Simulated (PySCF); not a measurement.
C8H18O4W

Input

```
{"job": {"kind": "uv", "xc": "CAM-B3LYP", "basis": "def2-SVPD", "ip": false, "nstates": 10}, "charge": 0, "multiplicity": 1}
W      0.412001    -0.010631     0.808501
O     -0.026470     0.039786     2.462733
O      2.123382    -0.064350     0.767207
O     -0.202681     1.518046    -0.059789
C     -0.091137     2.945633    -0.108995
C      1.286387     3.288871    -0.658129
C     -1.197282     3.421190    -1.040041
C     -0.281825     3.489624     1.300447
H      1.413998     4.379221    -0.728244
H      2.077058     2.888660    -0.005497
H      1.416679     2.858338    -1.661869
H     -1.075263     2.973402    -2.036814
H     -1.172769     4.516059    -1.141852
H     -2.180621     3.127422    -0.644873
H      0.509244     3.124993     1.973818
H     -1.253043     3.173697     1.708473
H     -0.246100     4.589053     1.296192
O     -0.306814    -1.527196    -0.004837
C     -0.151281    -2.945963    -0.125148
C      0.138077    -3.517153     1.257628
C     -1.469069    -3.470685    -0.676127
C      1.001877    -3.205399    -1.085156
H      0.214927    -4.613531     1.214361
H      1.088524    -3.123700     1.651462
H     -0.665219    -3.252320     1.961253
H     -2.291835    -3.236012     0.014675
H     -1.424737    -4.561175    -0.813054
H     -1.688436    -3.004582    -1.647678
H      1.932729    -2.764414    -0.697462
H      0.788091    -2.761781    -2.068836
H      1.160180    -4.285834    -1.218870
```

Launched as:

```sh
OMP_NUM_THREADS=2 python probes_run.py task.json out
```

Geometry: PBE0-D3(BJ)/def2-SVP; core potentials replace the inner electrons of W.

Computed with PySCF 2.14.0, CAM-B3LYP/def2-SVPD, SCF density, gas phase, scalar-relativistic core potentials on the heavy atoms.

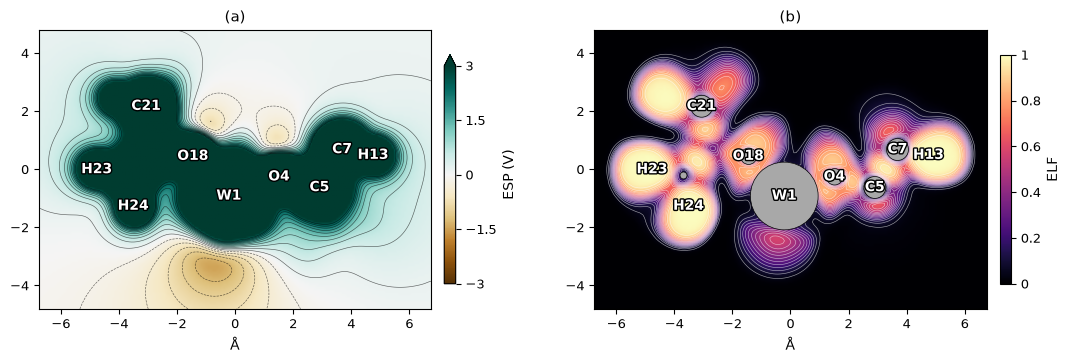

Figure 1. (a) electrostatic potential; (b) ELF on the plane of atoms C5, C7 and H13. Grey discs cover the atomic cores in the ELF map.

Question: What do the fields say about this system?

Answer: The plane passes through W, O, C and H nuclei. C–O (1.43 Å): the ELF peaks at about 0.90 between the atoms: a polar covalent bond. C–C (1.52 Å): the ELF peaks at about 0.95 between the atoms, as expected for a shared electron pair. C–H (1.10 Å): the ELF climbs to about 1 towards the hydrogen, as it does in any bond to H; an ordinary covalent bond to hydrogen. W–O (1.86 Å): the ELF peaks at about 0.80 in the valence shell of O, 0.5 Å from its nucleus, and drops to about 0.25 between the two atoms. In this plane, outside the dense part of the molecule, the potential is most negative (−1.5 V) near O3, which lies off the plane.

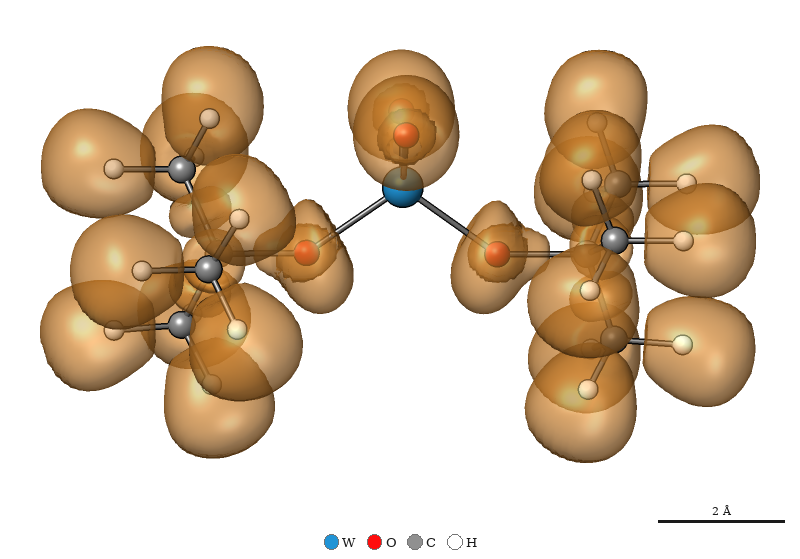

Figure 2. Isosurface of the electron localisation function at 0.75 (orange), seen across its widest extent. Core shells and regions of very low density are left out.

Question: Identify the bonds, lone pairs and shells in this picture.

Answer: At this value the surface marks out six regions between bonded C–C atoms (shared pairs), 18 regions around hydrogen nuclei, two regions on O in which the atom's valence shell and bonds are merged and two regions wrapped around O (the valence shell of each).

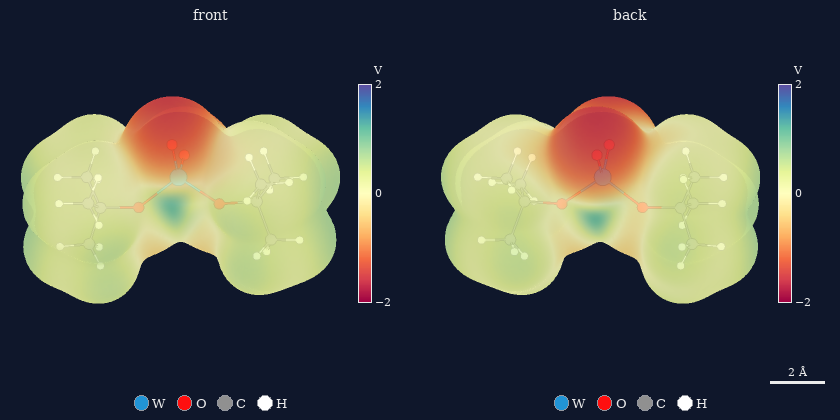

Figure 3. The molecular electrostatic potential painted on the density surface at 0.001 e/bohr³, seen from the front and from behind; red is negative and blue positive.

Question: Which sites attract a positive test charge, and which a negative one?

Answer: A positive charge is drawn to the negative regions and a negative charge to the positive ones. The most negative region (about −1.6 V) lies over O2, the most positive (about +1.0 V) over W1. O2 is a likely acceptor of a hydrogen bond.

Question: What dipole moment does the calculation give?

Answer: Its dipole moment is 3.35 D.

The TDDFT CAM-B3LYP/def2-SVPD run behind this (31 atoms in its input) took 3.6 min of wall time on 2 threads of Intel Xeon 6975P-C, with a peak memory of 4.3 GiB. The host was shared with other jobs, which can slow a run.
